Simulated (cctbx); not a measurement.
# Bonding in the diffraction of TiAs

TiAs, hexagonal, space group P6₃/mmc (No. 194), a = 3.663 Å and c = 6.124 Å. Static structure factors of the conventional cell, from a density by PBE in GPAW (a 450 eV cutoff and 7 × 7 × 4 k-points), are set against those of free spherical atoms at the same places. The cell and the atoms were relaxed with PBE first. The right panel gives the relative changes of the structure factors for X-rays and for electrons, without the weakest reflections.

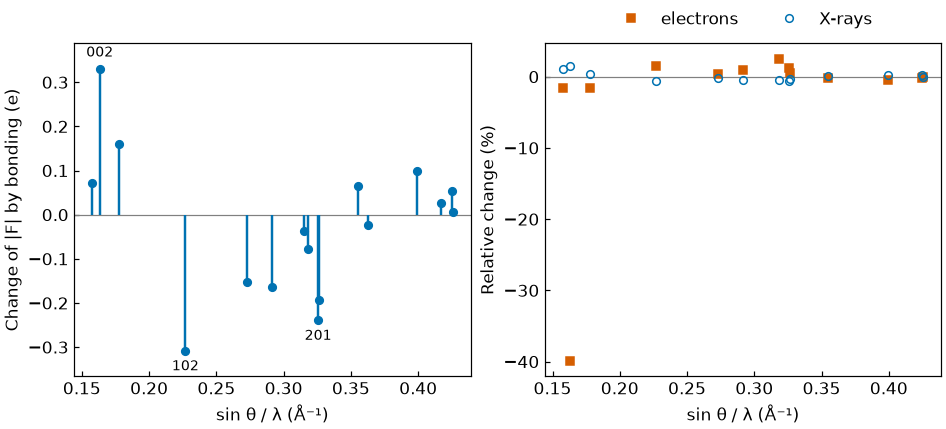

Among the reflections shown the largest change is on 002: |F| goes from 21.17 to 21.50 e, a change of +1.6 %. Electrons feel the nuclei and the electrons together, and at low angles the two nearly cancel, so the same change of density weighs more: for electrons the structure factor of 002 changes by −39.9 %, for X-rays by 1.6 %.

| reflection | d (Å) | free atoms (e) | crystal (e) | change (e) |
| --- | --- | --- | --- | --- |
| 100 | 3.172 | 6.72 | 6.79 | 0.072 |
| 002 | 3.062 | 21.17 | 21.50 | 0.330 |
| 101 | 2.817 | 47.03 | 47.19 | 0.160 |
| 102 | 2.203 | 55.58 | 55.27 | −0.308 |
| 110 | 1.832 | 74.94 | 74.79 | −0.153 |
| 103 | 1.717 | 39.78 | 39.62 | −0.163 |
| 200 | 1.586 | 3.39 | 3.35 | −0.037 |
| 112 | 1.572 | 18.77 | 18.70 | −0.078 |

Unless a measurement is named, the values are calculated.

Wall times in the study that this comes from, which may hold more runs than are used here (TiAs), on shared hosts:

| program | run | level | atoms | k-mesh | cutoff | hardware | wall time |
| --- | --- | --- | --- | --- | --- | --- | --- |
| GPAW | SCF and density | PBE | 4 | 7×7×4 | 450 eV | 4 MPI ranks of Arm Neoverse V2 | 8.6 s |
| cctbx | structure factors | – | – | – | – | 1 thread of Arm Neoverse V2 | 0.24 s |

Each time is that of one step. Some steps read the files of earlier runs, which need not all be listed here.
